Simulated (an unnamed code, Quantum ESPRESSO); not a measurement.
# Work function of Ti(0001), 4 layers, one monolayer of Pd on top sites, part 4 of 8

How much energy does it take to lift an electron out of Ti(0001), 4 layers, one monolayer of Pd on top sites, and how far do the settings matter?

Quantum ESPRESSO 7.5; plane-wave DFT, PBE, GBRV ultrasoft pseudopotentials; geometry and cross-check by the unnamed code with PAW datasets.

So far. Step 8 (SCF with pw.x: open boundaries by the effective …): The upper level is 4.503 eV against 4.515 eV from the periodic run.

## Step 9: Self-consistent run: PW91, GBRV ultrasoft

Next, another level on the same atoms.

Level of this step: plane-wave DFT, PW91, GBRV ultrasoft pseudopotentials made under PBE (Quantum ESPRESSO 7.5). input_dft overrides the functional of the files.

gbrv-pw91.in reads:

```
&control
  prefix = 'gbrv-pw91'
  outdir = './out'
  pseudo_dir = './pseudo'
  calculation = 'scf'
  tprnfor = .true.
/
&system
  ibrav = 0
  nat = 5
  ntyp = 2
  ecutwfc = 40
  ecutrho = 200
  input_dft = 'pw91'
  occupations = 'smearing'
  smearing = 'mv'
  degauss = 0.02
  assume_isolated = 'esm'
  esm_bc = 'bc1'
/
&electrons
  conv_thr = 1e-07
  mixing_beta = 0.4
  electron_maxstep = 120
  mixing_mode = 'local-TF'
/
ATOMIC_SPECIES
  Ti  47.8670  ti_pbe_v1.4.uspp.F.UPF
  Pd  106.4200  pd_pbe_v1.4.uspp.F.UPF
CELL_PARAMETERS angstrom
  2.95000000002073 0.00000000000000 0.00000000000000
  1.47500000001037 2.55477494118205 0.00000000000000
  0.00000000000000 0.00000000000000 26.02690000000000
ATOMIC_POSITIONS crystal
  Ti  0.666666666667 0.666666666667 -0.177924516972
  Ti  0.000000000000 0.000000000000 -0.087929165972
  Ti  0.666666666667 0.666666666667 0.003112423835
  Ti  -0.000000000000 0.000000000000 0.089953020647
  Pd  -0.000000000000 0.000000000000 0.177924516972
K_POINTS automatic
  12 12 1 0 0 0
```

Command:

```sh
> OMP_NUM_THREADS=1 mpirun -n 4 pw.x -nk 4 -in gbrv-pw91.in > gbrv-pw91.out
```

The program printed:

```text
[banner, memory and clock lines left out]
Program PWSCF v.7.5 starts
[citation notice left out]

[...]
Message from routine setup:
[...]
bravais-lattice index     =            0
     lattice parameter (alat)  =       5.5747  a.u.
     unit-cell volume          =    1323.7126 (a.u.)^3
     number of atoms/cell      =            5
     number of atomic types    =            2
     number of electrons       =        64.00
     number of Kohn-Sham states=           38
     kinetic-energy cutoff     =      40.0000  Ry
     charge density cutoff     =     200.0000  Ry
     scf convergence threshold =      1.0E-07
     mixing beta               =       0.4000
     number of iterations used =            8  local-TF  mixing
     Exchange-correlation= PW91
                           (   1   4   2   2   0   0   0)

     Effective Screening Medium Method
     Boundary Conditions: Vacuum-Slab-Vacuum
     total charge in unit cell        =   0.0000
     grid points for fit at edges     =        4

[...]
PseudoPot. # 1 for Ti read from file:
     ./pseudo/ti_pbe_v1.4.uspp.F.UPF
     Pseudo is Ultrasoft + core correction, Zval = 12.0
     Generated by new atomic code, or converted to UPF format
     Using radial grid of  851 points,  6 beta functions with:
                l(1) =   0
                l(2) =   0
                l(3) =   1
                l(4) =   1
                l(5) =   2
                l(6) =   2
     Q(r) pseudized with  6 coefficients,  rinner =    1.000   1.000   1.000
                                                       1.000   1.000

     PseudoPot. # 2 for Pd read from file:
     ./pseudo/pd_pbe_v1.4.uspp.F.UPF
     Pseudo is Ultrasoft + core correction, Zval = 16.0
     Generated by new atomic code, or converted to UPF format
     Using radial grid of  887 points,  6 beta functions with:
                l(1) =   0
                l(2) =   0
                l(3) =   1
                l(4) =   1
                l(5) =   2
                l(6) =   2
     Q(r) pseudized with  8 coefficients,  rinner =    1.130   1.130   1.130
                                                       1.130   1.130

     atomic species   valence    mass     pseudopotential
     Ti               12.00    47.86700     Ti( 1.00)
     Pd               16.00   106.42000     Pd( 1.00)

      6 Sym. Ops. (no inversion) found

[...]
number of k points=    19  Marzari-Vanderbilt smearing, width (Ry)=  0.0200
[...]
Dense  grid:    63437 G-vectors     FFT dimensions: (  25,  25, 225)

     Smooth grid:    45343 G-vectors     FFT dimensions: (  24,  24, 200)

     Check: negative core charge=   -0.000003

     Initial potential from superposition of free atoms

     starting charge      59.4998, renormalised to      64.0000

     negative rho (up, down):  9.281E-02 0.000E+00
     Starting wfcs are   52 randomized atomic wfcs

     Self-consistent Calculation

     iteration #  1     ecut=    40.00 Ry     beta= 0.40
     Davidson diagonalization with overlap
     c_bands:  1 eigenvalues not converged
     c_bands:  5 eigenvalues not converged
     ethr =  1.00E-02,  avg # of iterations = 33.4

     negative rho (up, down):  3.340E-01 0.000E+00

     total energy              =    -606.84521309 Ry
     estimated scf accuracy    <    2850.35562368 Ry

     iteration #  2     ecut=    40.00 Ry     beta= 0.40
[...]
c_bands:  3 eigenvalues not converged
     c_bands:  4 eigenvalues not converged
     c_bands:  5 eigenvalues not converged
     c_bands:  2 eigenvalues not converged
[...]
negative rho (up, down):  2.828E-01 0.000E+00

[...]
total energy              =    -677.17785708 Ry
     estimated scf accuracy    <     438.79333763 Ry

     iteration #  3     ecut=    40.00 Ry     beta= 0.40
[...]
negative rho (up, down):  2.770E-01 0.000E+00

[...]
total energy              =    -646.73015185 Ry
     estimated scf accuracy    <     327.30693144 Ry

     iteration #  4     ecut=    40.00 Ry     beta= 0.40
[...]
c_bands:  4 eigenvalues not converged
     c_bands:  4 eigenvalues not converged
     c_bands:  3 eigenvalues not converged
[...]
negative rho (up, down):  2.361E-01 0.000E+00

[...]
total energy              =    -677.06241680 Ry
     estimated scf accuracy    <     136.47238270 Ry

     iteration #  5     ecut=    40.00 Ry     beta= 0.40
[...]
negative rho (up, down):  2.178E-01 0.000E+00

[...]
total energy              =    -673.58177713 Ry
     estimated scf accuracy    <      67.38245819 Ry

     iteration #  6     ecut=    40.00 Ry     beta= 0.40
[...]
negative rho (up, down):  2.176E-01 0.000E+00

[...]
total energy              =    -675.81475486 Ry
     estimated scf accuracy    <      19.67068776 Ry

[...]
iteration # 82     ecut=    40.00 Ry     beta= 0.40
[...]
negative rho (up, down):  8.600E-02 0.000E+00

[...]
total energy              =    -676.05988567 Ry
     estimated scf accuracy    <       0.00000270 Ry

     iteration # 83     ecut=    40.00 Ry     beta= 0.40
[...]
negative rho (up, down):  8.598E-02 0.000E+00

[...]
total energy              =    -676.05988130 Ry
     estimated scf accuracy    <       0.00000100 Ry

     iteration # 84     ecut=    40.00 Ry     beta= 0.40
[...]
negative rho (up, down):  8.596E-02 0.000E+00

[...]
total energy              =    -676.05989576 Ry
     estimated scf accuracy    <       0.00000044 Ry

     iteration # 85     ecut=    40.00 Ry     beta= 0.40
[...]
negative rho (up, down):  8.592E-02 0.000E+00

[...]
End of self-consistent calculation

          k = 0.0000 0.0000 0.0000 (  5715 PWs)   bands (ev):

   -61.4240 -61.4184 -61.2229 -61.1641 -54.7517 -54.3016 -54.3016 -37.9236
   -37.8328 -37.5370 -37.4010 -37.4010 -37.3985 -37.3985 -37.2871 -37.2191
   -37.2191 -37.1726 -37.1726 -10.3637  -9.7274  -8.9461  -8.0666  -7.3522
    -7.0272  -6.8748  -6.8748  -6.3050  -6.3050  -4.5994  -4.1224  -4.0489
    -3.8372  -3.8344  -3.7641  -3.7022  -3.6830  -3.6250

          k = 0.0000 0.0962 0.0000 (  5701 PWs)   bands (ev):

   -61.4190 -61.4136 -61.2179 -61.1607 -54.7505 -54.3112 -54.3040 -37.9135
   -37.8271 -37.5445 -37.4347 -37.4227 -37.4086 -37.4058 -37.2922 -37.2411
   -37.2268 -37.1997 -37.1779 -10.1749  -9.5463  -8.7891  -7.9549  -7.2327
    -6.9601  -6.8954  -6.7707  -6.4666  -6.3298  -4.6380  -4.3327  -4.1529
    -3.9514  -3.9424  -3.7317  -3.7015  -3.6445  -3.5884

[...]
the Fermi energy is    -4.4924 ev

!    total energy              =    -676.05990413 Ry
     estimated scf accuracy    <       0.00000004 Ry
     smearing contrib. (-TS)   =      -0.00223784 Ry
     internal energy E=F+TS    =    -676.05766629 Ry

     The total energy is F=E-TS. E is the sum of the following terms:
     one-electron contribution =   13860.98751175 Ry
     hartree contribution      =   -6945.92390306 Ry
     xc contribution           =    -103.79148968 Ry
     ewald contribution        =   -7487.32978530 Ry

     convergence has been achieved in  85 iterations

     negative rho (up, down):  8.592E-02 0.000E+00

     Forces acting on atoms (cartesian axes, Ry/au):

     atom    1 type  1   force =     0.00000000    0.00000000    0.02464809
     atom    2 type  1   force =    -0.00000000   -0.00000000   -0.02437518
     atom    3 type  1   force =     0.00000000    0.00000000    0.00225591
     atom    4 type  1   force =     0.00000000    0.00000000   -0.00412544
     atom    5 type  2   force =    -0.00000000   -0.00000000    0.00055031

     Total force =     0.034987     Total SCF correction =     0.000980

[...]
```

Hardware: 4 MPI ranks of Arm Neoverse V1, shared host.

This step gave:

- free energy: -9198.2636 eV
- Fermi energy: -4.492 eV
- vacuum line at the lower end of the cell, over the Fermi level: 4.439 eV
- vacuum line at the upper end of the cell, over the Fermi level: 4.546 eV

The potential energy, planar mean oscillates, so the rows of the table below give means over windows of 2.32 Å about each position, cut where the curve ends. Its maxima inside the range that stand out by 2 % of the span (Å: eV): -3.5: -0.153, -1.2: -0.271, 1.2: -0.875, 3.6: 0.281. Its minima: -4.6: -19.5, -2.3: -19.3, 0.1: -19.2, 2.3: -19.5, 4.6: -9.84.

Electrostatic potential energy of an electron; zero at the Fermi level. Table of potential energy, planar mean by z; means over each step:

```
 z (Å)  potential energy, planar mean (eV)
-11.80                                4.44
 -9.48                                4.44
 -7.16                                3.94
 -4.84                               -8.65
 -2.52                               -8.64
 -0.20                               -8.68
  2.12                               -8.99
  4.44                               -4.66
  6.76                                4.01
  9.08                                4.55
 11.40                                4.55
```

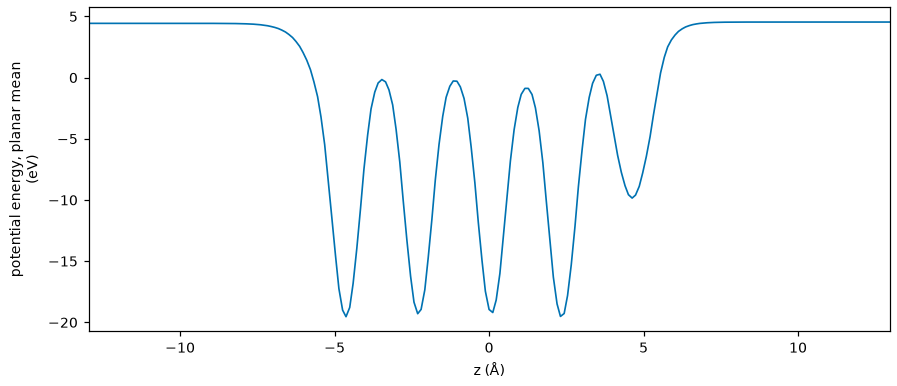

Potential energy, planar mean against z.

The upper face goes from 4.503 eV (PBE, GBRV) to 4.546 eV, a change of +0.043 eV.

## Step 10: Ground state, with startingpot = atomic

A first try, with the settings that serve most slabs.

Level of this step: plane-wave DFT, PBE, SSSP efficiency pseudopotentials (Quantum ESPRESSO 7.5).

sssp-pbe.try.in is the input of step 9 with these lines changed:

```diff
@@ -1,3 +1,3 @@
 &control
-  prefix = 'gbrv-pw91'
+  prefix = 'sssp-pbe'
   outdir = './out'
@@ -11,5 +11,4 @@
   ntyp = 2
-  ecutwfc = 40
-  ecutrho = 200
-  input_dft = 'pw91'
+  ecutwfc = 45
+  ecutrho = 360
   occupations = 'smearing'
@@ -28,3 +27,3 @@
   Ti  47.8670  ti_pbe_v1.4.uspp.F.UPF
-  Pd  106.4200  pd_pbe_v1.4.uspp.F.UPF
+  Pd  106.4200  Pd_ONCV_PBE-1.0.oncvpsp.upf
 CELL_PARAMETERS angstrom
```

Command:

```sh
> OMP_NUM_THREADS=1 mpirun -n 4 pw.x -nk 4 -in sssp-pbe.try.in > sssp-pbe.try.out
```

The program printed:

```text
[banner, memory and clock lines left out]
Program PWSCF v.7.5 starts

          URL

     Message from routine setup:
     using ibrav=0 with symmetry is DISCOURAGED, use correct ibrav instead

     G-vector sticks info

     bravais-lattice index     =            0
     lattice parameter (alat)  =       5.5747  a.u.
     unit-cell volume          =    1323.7126 (a.u.)^3
     number of atoms/cell      =            5
     number of atomic types    =            2
     number of electrons       =        66.00
     number of Kohn-Sham states=           40
     kinetic-energy cutoff     =      45.0000  Ry
     charge density cutoff     =     360.0000  Ry
     scf convergence threshold =      1.0E-07
     mixing beta               =       0.4000
     number of iterations used =            8  local-TF  mixing
     Exchange-correlation= PBE
                           (   1   4   3   4   0   0   0)

     Effective Screening Medium Method
     Boundary Conditions: Vacuum-Slab-Vacuum
     total charge in unit cell        =   0.0000
     grid points for fit at edges     =        4

     celldm(1)=   5.574692  celldm(2)=   0.000000  celldm(3)=   0.000000
     celldm(4)=   0.000000  celldm(5)=   0.000000  celldm(6)=   0.000000

     crystal axes: (cart. coord. in units of alat)
               a(1) = (   1.000000   0.000000   0.000000 )
               a(2) = (   0.500000   0.866025   0.000000 )
               a(3) = (   0.000000   0.000000   8.822678 )

     reciprocal axes: (cart. coord. in units 2 pi/alat)
               b(1) = (  1.000000 -0.577350  0.000000 )
               b(2) = (  0.000000  1.154701  0.000000 )
               b(3) = (  0.000000  0.000000  0.113344 )

     PseudoPot. # 1 for Ti read from file:
     ./pseudo/ti_pbe_v1.4.uspp.F.UPF
     Pseudo is Ultrasoft + core correction, Zval = 12.0
     Generated by new atomic code, or converted to UPF format
     Using radial grid of  851 points,  6 beta functions with:
                l(1) =   0
                l(2) =   0
                l(3) =   1
                l(4) =   1
                l(5) =   2
                l(6) =   2
     Q(r) pseudized with  6 coefficients,  rinner =    1.000   1.000   1.000
                                                       1.000   1.000

     PseudoPot. # 2 for Pd read from file:
     ./pseudo/Pd_ONCV_PBE-1.0.oncvpsp.upf
     Pseudo is Norm-conserving, Zval = 18.0
     Generated using ONCVPSP code by D. R. Hamann
     Using radial grid of 1410 points,  6 beta functions with:
                l(1) =   0
                l(2) =   0
                l(3) =   1
                l(4) =   1
                l(5) =   2
                l(6) =   2

     atomic species   valence    mass     pseudopotential
     Ti               12.00    47.86700     Ti( 1.00)
     Pd               18.00   106.42000     Pd( 1.00)

      6 Sym. Ops. (no inversion) found

[...]
total energy              =    -729.53328960 Ry
     estimated scf accuracy    <       4.25592049 Ry

     iteration #113     ecut=    45.00 Ry     beta= 0.40
     Davidson diagonalization with overlap
     c_bands:  3 eigenvalues not converged
     c_bands:  3 eigenvalues not converged
     ethr =  3.57E-03,  avg # of iterations =  3.5

     negative rho (up, down):  5.620E-01 0.000E+00

     total energy              =    -730.64475577 Ry
     estimated scf accuracy    <       6.19713270 Ry

     iteration #114     ecut=    45.00 Ry     beta= 0.40
     Davidson diagonalization with overlap
     c_bands:  5 eigenvalues not converged
     c_bands:  2 eigenvalues not converged
     c_bands:  3 eigenvalues not converged
     c_bands:  1 eigenvalues not converged
     ethr =  3.57E-03,  avg # of iterations = 42.7

     negative rho (up, down):  7.131E-03 0.000E+00

     total energy              =    -628.89854726 Ry
     estimated scf accuracy    <    2318.53921198 Ry

     iteration #115     ecut=    45.00 Ry     beta= 0.40
     Davidson diagonalization with overlap
     c_bands:  1 eigenvalues not converged
     ethr =  3.57E-03,  avg # of iterations = 33.1

     negative rho (up, down):  1.167E-01 0.000E+00

     total energy              =    -730.36345464 Ry
     estimated scf accuracy    <      69.92119196 Ry

     iteration #116     ecut=    45.00 Ry     beta= 0.40
     Davidson diagonalization with overlap
     ethr =  3.57E-03,  avg # of iterations =  1.1

     negative rho (up, down):  1.132E-01 0.000E+00

     total energy              =    -730.31750895 Ry
     estimated scf accuracy    <      35.50877079 Ry

     iteration #117     ecut=    45.00 Ry     beta= 0.40
     Davidson diagonalization with overlap
     ethr =  3.57E-03,  avg # of iterations =  1.0

     negative rho (up, down):  3.937E-01 0.000E+00

     total energy              =    -729.83284781 Ry
     estimated scf accuracy    <      31.14982645 Ry

     iteration #118     ecut=    45.00 Ry     beta= 0.40
     Davidson diagonalization with overlap
     ethr =  3.57E-03,  avg # of iterations = 11.6

     negative rho (up, down):  2.986E-01 0.000E+00

     total energy              =    -732.95860990 Ry
     estimated scf accuracy    <      76.52401474 Ry

     iteration #119     ecut=    45.00 Ry     beta= 0.40
     Davidson diagonalization with overlap
     ethr =  3.57E-03,  avg # of iterations =  5.7

     negative rho (up, down):  4.751E-01 0.000E+00

     total energy              =    -741.13442201 Ry
     estimated scf accuracy    <      67.43503710 Ry

     iteration #120     ecut=    45.00 Ry     beta= 0.40
     Davidson diagonalization with overlap
     ethr =  3.57E-03,  avg # of iterations = 14.2

     negative rho (up, down):  4.171E-01 0.000E+00

     total energy              =    -748.97456461 Ry
     estimated scf accuracy    <     737.06412209 Ry

     End of self-consistent calculation

     convergence NOT achieved after 120 iterations: stopping

     XML data file, charge density

Note: The following floating-point exceptions are signalling: IEEE_DIVIDE_BY_ZERO IEEE_UNDERFLOW_FLAG
Note: The following floating-point exceptions are signalling: IEEE_DIVIDE_BY_ZERO IEEE_UNDERFLOW_FLAG
Note: The following floating-point exceptions are signalling: IEEE_DIVIDE_BY_ZERO IEEE_UNDERFLOW_FLAG
Note: The following floating-point exceptions are signalling: IEEE_DIVIDE_BY_ZERO IEEE_UNDERFLOW_FLAG
```

Hardware: 4 MPI ranks.

The run ended without convergence. The estimated SCF accuracy went from 4.14e+03 Ry in the first cycle kept to 2.36 Ry at best and 737 Ry in the last.

From atomic densities this run did not converge under open boundaries; a start from the density of a periodic run is one way round.

(Continued in part 5 of 8.)

[Logs are printed without paths, hosts, clocks, repeated set-up lines and the standing remarks that a program may print on its own settings, such as how far it seeks lower states.]

[Hosts, paths, dates, database ids (printed as entryN), source tags and the programs' standing remarks are cut or masked in the printed files.]

[Maps of the electrostatic potential energy from the unnamed code leave out the sawtooth potential of an applied field or a dipole correction, so their vacuum need not be flat; planar profiles and work functions include it.]
